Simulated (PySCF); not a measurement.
**CH16ClF2N3O2Si6: density, localisation and related maps**

The calculation's input:

```
{"job": {"xc": "PBE0", "basis": "6-31G*", "kind": "nmr", "pop": true}, "charge": 0, "multiplicity": 1}
C     -4.401901     2.453458    -0.945418
O     -3.445648     1.452610    -1.148554
Si    -2.851025     0.413189    -0.075820
F     -2.178784     1.226174     1.151655
N     -1.643097    -0.417977    -0.937946
Si    -0.601618    -1.589169    -0.223230
N      0.172165    -0.836317     1.112028
Si     1.525987    -1.390870     2.014307
Cl     0.967212    -1.961119     3.862927
N      2.587244    -0.051423     2.226180
Si     3.153668     1.059679     1.010176
F      4.265913     0.243168     0.145980
Si     1.537149     1.851729    -0.421624
O      0.460977    -1.996957    -1.364586
Si     1.910906    -2.524352    -1.861975
H     -4.124322     3.093747    -0.106789
H     -5.378962     2.011125    -0.741077
H     -4.458545     3.050048    -1.855798
H     -3.834244    -0.407749     0.610349
H     -1.698234    -0.407520    -1.939803
H     -1.312261    -2.808716     0.162927
H     -0.320969    -0.046007     1.491221
H      2.098533    -2.545557     1.337443
H      3.117236    -0.063449     3.083112
H      4.022478     1.955721     1.778518
H      2.105024     3.015428    -1.134363
H      0.366144     2.368265     0.291564
H      1.129870     0.904855    -1.461604
H      2.945318    -1.586687    -1.439244
H      2.115930    -3.856887    -1.290472
H      1.755833    -2.578953    -3.315453
```

Launched as:

```sh
OMP_NUM_THREADS=1 python ens_run.py task.json out
```

Geometry: GFN2-xTB.

These are results of PBE0/6-31G*, SCF density, gas phase, non-relativistic (PySCF), not measurements.

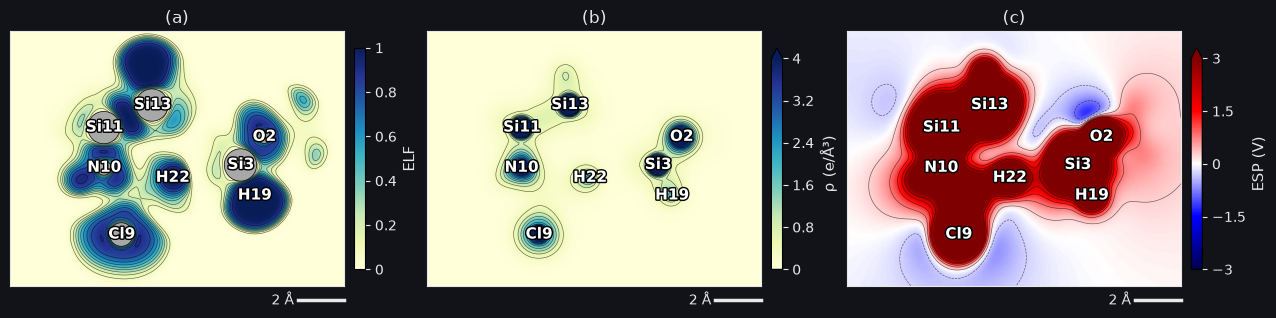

Figure 1. (a) ELF; (b) electron density; (c) molecular electrostatic potential on the plane of atoms N10, Si11 and Si13. Grey discs cover the atomic cores in the ELF map.

**Interpret the plot.**

- Atoms in the plane: O, Si, Cl, N and H.
- Si–O (1.61 Å): ρ is about 1.2 e/Å³ halfway; the ELF peaks at about 0.85 between the atoms: a short, strongly polar bond.
- Si–Si (2.30 Å): ρ at the midpoint is about 0.69 e/Å³; the ELF peaks at about 1 between the atoms; a covalent bond.
- The ELF also peaks beside Cl9 and O2, away from the bonds: lone-pair regions.
- In this plane, outside the dense part of the molecule, the potential is most negative (−1.2 V) near O2.

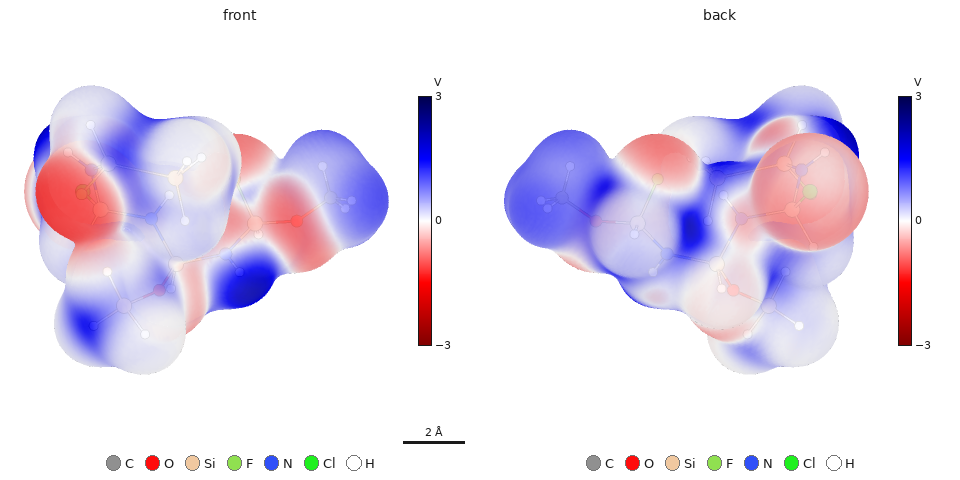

Figure 2. The electrostatic potential painted on the density surface at 0.002 e/bohr³, seen from the front and from behind; the colour scale runs from red (negative) to blue (positive).

**Describe the electrostatic potential map.**

The most negative region (about −1.1 V, or −25 kcal/mol for a unit charge) lies over F12, the most positive (about +2.0 V, or +46 kcal/mol for a unit charge) over Si3, H20 and H24.

**How polar is the molecule by this calculation?**

Its dipole moment is 2.92 D.

The PBE0/6-31G* NMR shielding run behind this (31 atoms in its input) took 2.8 min of wall time on one thread of Arm Neoverse V1, with a peak memory of 1.8 GiB. The host was shared with other jobs.
